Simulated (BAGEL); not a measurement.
# HF/def2-SVP (density fitting with qzvpp-jkfit) run of CH7BN2 (SMILES CB(N)N)

Aim: the energy change on altering one bond length of CH7BN2 at HF/def2-SVP (density fitting with qzvpp-jkfit), from 2 runs. 

The calculation is run with BAGEL 1.2.2.

1 further run of the same task is left out (set aside as unsound or not needed). Runs told in other sessions of the task aren't counted.

### 1 The molecule

CH7BN2 has 11 atoms, charge 0, and is taken as a singlet. SMILES: `CB(N)N`. The shape is that of a PBE0-D4/def2-TZVP optimisation.

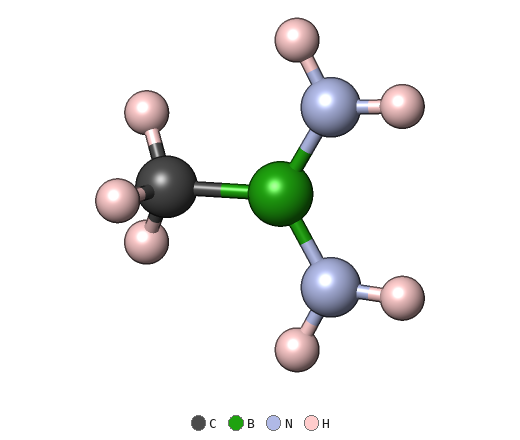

Viewed from a chosen angle; carbon dark grey, boron green, nitrogen light blue, hydrogen pink.

### 2 A single-point energy at HF/def2-SVP (density fitting with qzvpp-jkfit)

calc.json reads:

```json
{ "bagel": [

{
  "title": "molecule",
  "basis": "svp",
  "df_basis": "qzvpp-jkfit",
  "angstrom": "true",
  "geometry": [
    { "atom": "C", "xyz": [      -0.697600,       1.164600,      -0.169800 ] },
    { "atom": "B", "xyz": [       0.096800,      -0.189500,       0.024000 ] },
    { "atom": "N", "xyz": [       0.158900,      -0.791900,       1.303700 ] },
    { "atom": "N", "xyz": [       0.762500,      -0.778300,      -1.078100 ] },
    { "atom": "H", "xyz": [      -1.103000,       1.271700,      -1.179500 ] },
    { "atom": "H", "xyz": [      -1.529900,       1.266600,       0.531700 ] },
    { "atom": "H", "xyz": [      -0.033800,       2.019900,      -0.001700 ] },
    { "atom": "H", "xyz": [       0.670200,      -1.631100,       1.510900 ] },
    { "atom": "H", "xyz": [      -0.304800,      -0.397700,       2.100700 ] },
    { "atom": "H", "xyz": [       0.733200,      -0.374600,      -1.995600 ] },
    { "atom": "H", "xyz": [       1.313000,      -1.616700,      -1.025700 ] }
  ]
},

{ "title": "hf" },

{ "title": "print", "file": "orbitals.molden", "orbitals": "true" }

]}
```

Command:

```console
BAGEL_NUM_THREADS=1 BAGEL calc.json > calc.out
```

The log of the run:

```text
* using 1 threads per process

  ===============================================================
  ===============================================================

  *** Geometry ***

  { "atom" : "C", "xyz" : [     -1.318273,      2.200775,     -0.320875 ] },
  { "atom" : "B", "xyz" : [      0.182925,     -0.358103,      0.045353 ] },
  { "atom" : "N", "xyz" : [      0.300277,     -1.496474,      2.463636 ] },
  { "atom" : "N", "xyz" : [      1.440916,     -1.470774,     -2.037314 ] },
  { "atom" : "H", "xyz" : [     -2.084368,      2.403165,     -2.228932 ] },
  { "atom" : "H", "xyz" : [     -2.891092,      2.393527,      1.004767 ] },
  { "atom" : "H", "xyz" : [     -0.063873,      3.817058,     -0.003213 ] },
  { "atom" : "H", "xyz" : [      1.266494,     -3.082332,      2.855187 ] },
  { "atom" : "H", "xyz" : [     -0.575989,     -0.751544,      3.969748 ] },
  { "atom" : "H", "xyz" : [      1.385547,     -0.707891,     -3.771137 ] },
  { "atom" : "H", "xyz" : [      2.481210,     -3.055120,     -1.938292 ] },

  Number of auxiliary basis functions:      430

  Since a DF basis is specified, we compute 2- and 3-index integrals:
    o Being stored without compression. Storage requirement is 0.028 GB

  Number of basis functions:       91
  Number of electrons      :       32

    * METHOD: MOLECULE                             0.15

  *** RHF ***

  === Nuclear Repulsion ===
   115.9972671056

      * DIIS with orbital gradients will be used.

  === RHF iteration (svp) ===
      0       -175.22200553          0.02174182           0.03
      1       -175.44292165          0.01087046           0.03
      2       -175.49787971          0.00152636           0.03
      3       -175.49942381          0.00036526           0.03
      4       -175.49949269          0.00006479           0.03
      5       -175.49949620          0.00001025           0.03
      6       -175.49949632          0.00000208           0.03
      7       -175.49949633          0.00000028           0.03
      8       -175.49949633          0.00000007           0.03
      9       -175.49949633          0.00000003           0.03
     10       -175.49949633          0.00000001           0.03
    * SCF iteration converged.

    * Permanent dipole moment:
           (   -0.256935,     0.358864,    -0.063025) a.u.

    * METHOD: HF                                   0.46

    * METHOD: PRINT                                0.01

  ===============================================================
```

Run time: 0.76 s. Hardware: 1 thread of Arm Neoverse V2, shared host; peak memory 0.11 GiB.

### 3 The distorted shape

input.json reads:

```json
{ "bagel" : [

{
  "title" : "molecule",
  "basis" : "svp",
  "df_basis" : "qzvpp-jkfit",
  "angstrom" : "true",
  "geometry" : [
    { "atom" : "C", "xyz" : [   -0.636790,    1.148535,   -0.018345 ] },
    { "atom" : "B", "xyz" : [    0.157610,   -0.205565,    0.175455 ] },
    { "atom" : "N", "xyz" : [    0.219710,   -0.807965,    1.455155 ] },
    { "atom" : "N", "xyz" : [    0.823310,   -0.794365,   -0.926645 ] },
    { "atom" : "H", "xyz" : [   -1.103000,    1.271700,   -1.179500 ] },
    { "atom" : "H", "xyz" : [   -1.469090,    1.250535,    0.683155 ] },
    { "atom" : "H", "xyz" : [    0.027010,    2.003835,    0.149755 ] },
    { "atom" : "H", "xyz" : [    0.731010,   -1.647165,    1.662355 ] },
    { "atom" : "H", "xyz" : [   -0.243990,   -0.413765,    2.252155 ] },
    { "atom" : "H", "xyz" : [    0.794010,   -0.390665,   -1.844145 ] },
    { "atom" : "H", "xyz" : [    1.373810,   -1.632765,   -0.874245 ] }
  ]
},
{
  "title" : "hf"
},
{
  "title" : "print",
  "file" : "orbitals.molden",
  "orbitals" : "true"
}

]}
```

Command:

```console
BAGEL_NUM_THREADS=1 BAGEL input.json > input.out
```

The log of the run:

```text
* using 1 threads per process

  ===============================================================
  ===============================================================

  *** Geometry ***

  { "atom" : "C", "xyz" : [     -1.203359,      2.170417,     -0.034667 ] },
  { "atom" : "B", "xyz" : [      0.297840,     -0.388462,      0.331562 ] },
  { "atom" : "N", "xyz" : [      0.415192,     -1.526833,      2.749844 ] },
  { "atom" : "N", "xyz" : [      1.555830,     -1.501132,     -1.751105 ] },
  { "atom" : "H", "xyz" : [     -2.084368,      2.403165,     -2.228932 ] },
  { "atom" : "H", "xyz" : [     -2.776178,      2.363169,      1.290976 ] },
  { "atom" : "H", "xyz" : [      0.051042,      3.786699,      0.282996 ] },
  { "atom" : "H", "xyz" : [      1.381409,     -3.112691,      3.141396 ] },
  { "atom" : "H", "xyz" : [     -0.461074,     -0.781903,      4.255956 ] },
  { "atom" : "H", "xyz" : [      1.500461,     -0.738250,     -3.484929 ] },
  { "atom" : "H", "xyz" : [      2.596125,     -3.085479,     -1.652084 ] },

  Number of auxiliary basis functions:      430

  Since a DF basis is specified, we compute 2- and 3-index integrals:
    o Being stored without compression. Storage requirement is 0.028 GB

  Number of basis functions:       91
  Number of electrons      :       32

    * METHOD: MOLECULE                             0.16

  *** RHF ***

  === Nuclear Repulsion ===
   115.4293026820

      * DIIS with orbital gradients will be used.

  === RHF iteration (svp) ===
      0       -175.20713600          0.02167938           0.03
      1       -175.42799053          0.01101751           0.03
      2       -175.48472717          0.00151851           0.03
      3       -175.48632350          0.00032967           0.03
      4       -175.48638187          0.00006830           0.03
      5       -175.48638586          0.00001141           0.03
      6       -175.48638602          0.00000262           0.03
      7       -175.48638603          0.00000065           0.03
      8       -175.48638603          0.00000020           0.03
      9       -175.48638603          0.00000006           0.03
     10       -175.48638603          0.00000003           0.03
     11       -175.48638603          0.00000001           0.03
    * SCF iteration converged.

    * Permanent dipole moment:
           (   -0.284973,     0.373308,    -0.131981) a.u.

    * METHOD: HF                                   0.48

    * METHOD: PRINT                                0.01

  ===============================================================
```

It took 0.78 s on 1 thread of Arm Neoverse V2, shared host.

### 4 Outcome

Level: HF/def2-SVP (density fitting with qzvpp-jkfit).

| quantity | value |
| --- | --- |
| first shape: total energy | -175.49950 Eh |
| first shape: dipole moment | 1.13 D |
| first shape: HOMO energy | -10.06 eV |
| first shape: LUMO energy | 4.69 eV |
| first shape: HOMO–LUMO gap | 14.75 eV |
| distorted shape: total energy | -175.48639 Eh |
| distorted shape: dipole moment | 1.24 D |
| distorted shape: HOMO energy | -10.08 eV |
| distorted shape: LUMO energy | 4.61 eV |
| distorted shape: HOMO–LUMO gap | 14.69 eV |
| energy change with the C1–H5 bond stretched from 1.093 to 1.257 Å | 0.357 eV |

**Reading.** With the C1–H5 bond stretched from 1.093 to 1.257 Å the energy rises by 0.36 eV (8.2 kcal/mol). The first shape isn't relaxed at this level, so the change isn't measured from a minimum.
